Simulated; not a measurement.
## Energy of MoS$_{2}$ along a shift of atoms along one path

System: MoS$_{2}$ (slab, 6 atoms in the cell).
Method: DFT PBE+D3(BJ), scalar-relativistic, plane waves, PAW, PAW set soft_1, no spin polarisation.

The 6 runs differ only in the geometry, by a shift of atoms along one path in a fixed cell. The shift s is measured from run 4: S5 moves along the Cartesian direction (0.00, 0.00, 1.00), and Mo4 and S6 with it in fixed proportion.

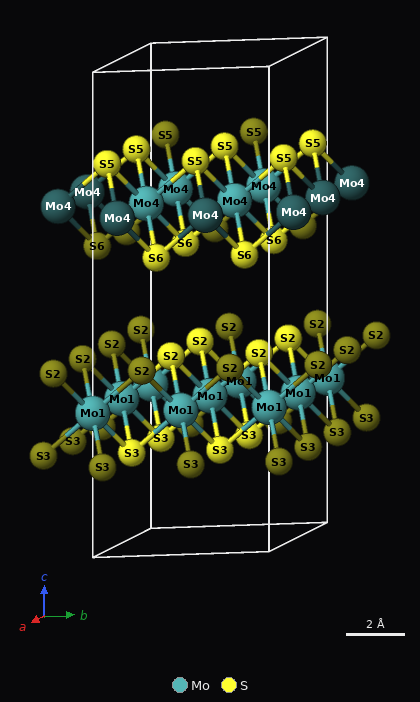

Figure 1. The structure of run 4 (ball-and-stick view of the 2 × 2 repeat of the cell, with the vacuum cut short, seen slightly off an axis; neighbours outside the cell are drawn fainter; atoms are numbered from 1 in the order of the input). An atom can appear more than once, as a periodic image.

## Input of run 4
```yaml
crystal:
  lattice:
    - [3.1348192572, 0.0, 0.0]
    - [-1.5674096286, 2.714833113, 0.0]
    - [0.0, 0.0, 23.9379458648]
  atoms:
    - { symbol: Mo, position: [0.0, 0.0, 0.2552218349] }
    - { symbol: S, position: [0.3333333333, 0.6666666667, 0.322457615] }
    - { symbol: S, position: [0.6666666667, 0.3333333333, 0.1879860547] }
    - { symbol: Mo, position: [0.1666666667, 0.3333333333, 0.545930694] }
    - { symbol: S, position: [0.5, 1.0, 0.6131664742] }
    - { symbol: S, position: [0.8333333333, 0.6666666667, 0.4786949138] }
basis:
  ecutwfc: 420
kpoints:
  mp_grid: { grid: [12, 12, 1] }
hamiltonian:
  xc: pbe
  pseudopotentials: { kind: paw, paw: { folder: soft_1 } }
  dispersion: d3bj
scf:
  occupations: { method: gaussian, width: 0.1 }
output:
  forces: true
  eigenvalues: true
efield:
  axis: 3
  dipole_correction: true
  ramp_width: 0.04
```

Command:
```bash
dft run input.yaml --threads 2 --pin off --max-ram 6144MiB --backend cpu --events-out ev --progress --plain --runs-dir out
```

Run 2 differs from it as follows:
```diff
-    - { symbol: Mo, position: [0.1666666667, 0.3333333333, 0.545930694] }
-    - { symbol: S, position: [0.5, 1.0, 0.6131664742] }
-    - { symbol: S, position: [0.8333333333, 0.6666666667, 0.4786949138] }
+    - { symbol: Mo, position: [0.1666666667, 0.3333333333, 0.5237901142] }
+    - { symbol: S, position: [0.5, 1.0, 0.5910258944] }
+    - { symbol: S, position: [0.8333333333, 0.6666666667, 0.456554334] }
```

## Results, with one run withheld

| run | shift s of S5 (Å) | free energy per atom, from the lowest run given (meV) | force along the path (eV/Å) |
| --- | --- | --- | --- |
| 1 | −0.8000 | 0.00 | −0.050 |
| 2 | −0.5300 | ? | ? |
| 3 | −0.2800 | 9.62 | −0.138 |
| 4 | 0.0000 | 15.98 | −0.131 |
| 5 | 0.4000 | 23.88 | −0.105 |
| 6 | 1.0000 | 32.35 | −0.067 |

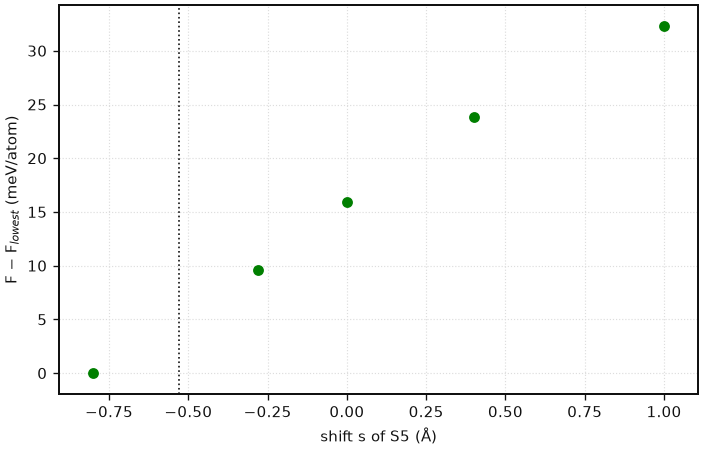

Figure 2. Free energy per atom of the runs given; the dotted line marks run 2.

Fit the runs given and predict run 2.

A cubic polynomial in the coordinate, fitted to the 5 runs given, misses them by at most 0.20 meV per atom. With x = s − 0.0640, it reads F = 17.149 + 21.343 x − 1.7386 x² − 3.9827 x³ (meV per atom). At run 2 it gives 4.69 meV per atom, and the run itself gives 4.11. The slope of the fit gives a force −dF/ds of −0.115 eV/Å along the path (summed over the atoms that move), and the printed forces give −0.121 eV/Å. The fit has no minimum inside this range. The fit misses that run by 0.58 meV per atom.

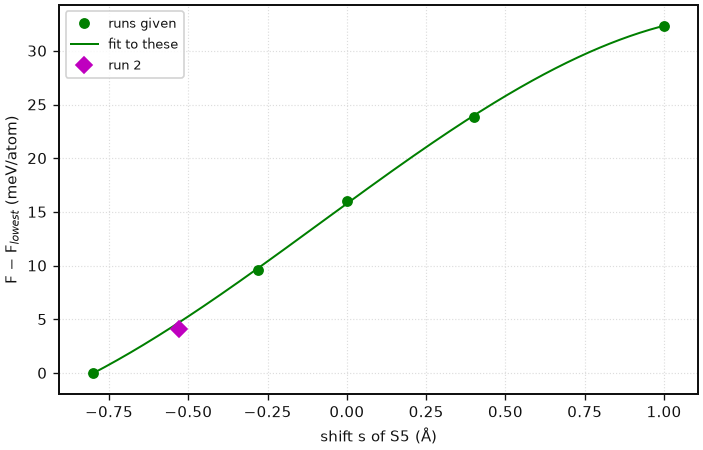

Figure 3. The fit and the withheld run.

## Output, shortened to warnings, some set-up lines, iterations and results (run 2)
```
Basis set: ecut = 420 eV, 3957 PW (Γ), exchange–correlation on 48×48×324 points (8 copies of the dense FFT grid, shifted against one another)
Symmetry: 2 space group operations
k-points: 43 of 144 (time reversal used)
Initial density: superposition of atomic densities (neutral atoms: chi_scale 0, normalization atom)
[...]
SCF iter   1: F=—  HF=-13529.244428 eV  |F-HF|=—  |Δ(HF+E_count)|=         —  Δρ=6.58e-2  dr2=1.50e1  ethr=3.10e-3  p=-0.000 e·Å  D=-4.54e-7 V/Å  ΔV_dip=0.00 eV  …
SCF iter   2: F=—  HF=-13527.007000 eV  |F-HF|=—  |Δ(HF+E_count)|=    2.24e0  Δρ=3.99e-2  dr2=3.53e0  ethr=3.10e-3  p=0.001 e·Å  D=1.07e-3 V/Å  ΔV_dip=-0.03 eV  …
SCF iter   3: F=—  HF=-13526.246417 eV  |F-HF|=—  |Δ(HF+E_count)|=   7.61e-1  Δρ=9.23e-3  dr2=2.33e-1  ethr=3.10e-3  p=-0.000 e·Å  D=-9.86e-5 V/Å  ΔV_dip=0.00 eV  …
SCF iter   4: F=—  HF=-13526.187141 eV  |F-HF|=—  |Δ(HF+E_count)|=   5.93e-2  Δρ=1.20e-3  dr2=2.36e-3  ethr=4.48e-4  p=-0.000 e·Å  D=-3.71e-5 V/Å  ΔV_dip=0.00 eV  …
SCF iter   5: F=—  HF=-13526.188109 eV  |F-HF|=—  |Δ(HF+E_count)|=   9.68e-4  Δρ=2.18e-4  dr2=5.90e-5  ethr=4.55e-6  p=0.000 e·Å  D=2.83e-5 V/Å  ΔV_dip=-0.00 eV  …
SCF iter   6: F=—  HF=-13526.188173 eV  |F-HF|=—  |Δ(HF+E_count)|=   6.35e-5  Δρ=6.19e-5  dr2=9.97e-6  ethr=1.13e-7  p=-0.000 e·Å  D=-2.53e-5 V/Å  ΔV_dip=0.00 eV  …
SCF iter   7: F=—  HF=-13526.188174 eV  |F-HF|=—  |Δ(HF+E_count)|=   7.48e-7  Δρ=1.50e-5  dr2=5.92e-7  ethr=1.92e-8  p=0.000 e·Å  D=1.18e-5 V/Å  ΔV_dip=-0.00 eV  …
SCF iter   8: F=-13526.188174 eV  HF=-13526.188174 eV  |F-HF|=3.16e-8  |Δ(HF+E_count)|=   5.91e-8  Δρ=3.73e-6  dr2=2.60e-8  ethr=1.92e-10  p=-0.000 e·Å  D=-1.65e-6 V/Å  …
SCF 1 converged in 8 iterations: F = -13526.188174 eV  dr2 = 2.60e-8
SCF converged after 8 iterations
Free energy (F): -13526.188174 eV
Harris-Foulkes:  -13526.188174 eV  (|F-HF|=3.16e-8)
Internal energy: -13526.171262 eV  (E = F + TS)
E sigma→0 (E₀):  -13526.179718 eV
Entropy (-TS):   -0.016911 eV (-2.819 meV/atom)
Fermi energy:    3.418489 eV
Dipole field:    D = -0.000028 V/Å  (p = -0.000032 e·Å, saw-weighted, corrected)
Work function:   Φ+ = 5.1011 eV   Φ− = 5.1004 eV
Levels:          The Fermi level and band energies are counted from a zero that moves with the ramp; work functions are not
--- Per-component energies (eV) ---
  E_band       = -709.613574
  E_kinetic    = 1267.484012
  E_local      = -32998.033616  (includes V_loc(G=0)·N_el)
  E_nonlocal   = 434.380407
  E_hartree    = 15856.952690
  E_xc         = -707.907180
  E_vxc        = -770.158244  (∫ρ·V_xc dr)
  E_paw        = -8857.331265  (= ΣΔE_a)
  E_vpaw       = -357.191107  (= ΣTr[D̂ρ^β])
  E_aug_tail   = 0.000091  (compensation charges beyond the density's cutoff)
  E_efield     = 0.000000  (sawtooth field / dipole correction)
  E_vefield    = 0.000000  (∫n·V_field dr)
  E_ewald      = 11480.485815
  E_disp       = -2.202217  (pairwise vdW)
  E_smearing   = -0.016911  (= −TS)
  E_closure    = -0.000000  (closes the sum)
  Σ components = -13526.188174   (vs F -13526.188174, Δ=0.00e0)
--- Forces (eV/Å), atoms counted from 1 ---
  atom   1  Mo     0.00000000    -0.01192784     0.04966472
  atom   2  S      0.00000000    -0.00311276     0.03770113
  atom   3  S      0.00000000     0.00385536     0.03339630
  atom   4  Mo     0.00000000     0.01192806    -0.04971076
  atom   5  S      0.00000000    -0.00385548    -0.03343197
  atom   6  S      0.00000000     0.00311253    -0.03773398
  max |Σ_I F_I| component: 1.15e-4 eV/Å
```

Cost: 6 timed runs behind this (PBE+D3(BJ) single point; inputs of 6 atoms) took 23 to 26 s of wall time each (median 24 s), on 2 threads of Arm Neoverse N1. The hosts were shared, and the program was a development build.
